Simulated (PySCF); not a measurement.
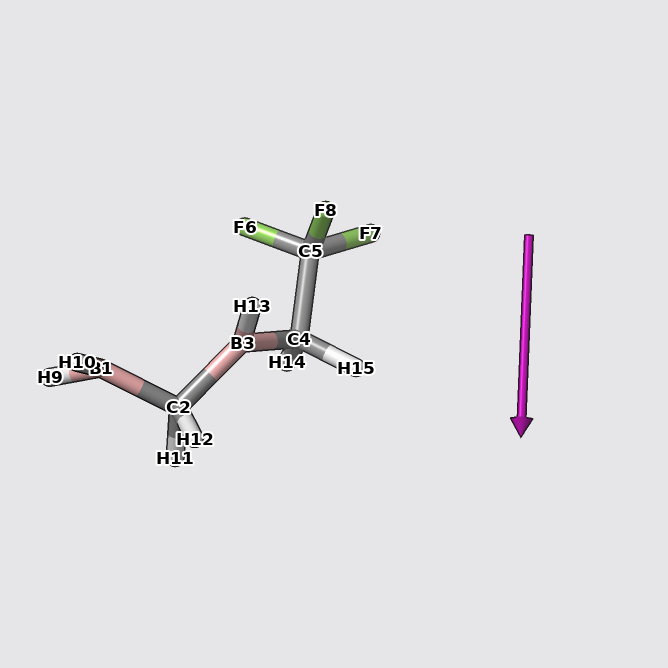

The arrow beside the molecule shows the direction of the dipole moment, from the negative to the positive end (its length means nothing). Geometry: a frame of a GFN2-xTB molecular-dynamics simulation, not a minimum. Level of theory: PBE0/pcSseg-1, gas phase (PySCF 2.14.0).

How large is the dipole moment?

Answer. 2.22 D; it points from the side of F6, F7, F8 to the side of H11, H12 (the outermost atoms at the two ends).

Timing: the PBE0/pcSseg-1 NMR shielding run behind this (15 atoms in its input) took 47 s (wall time) on one thread (processor not recorded).
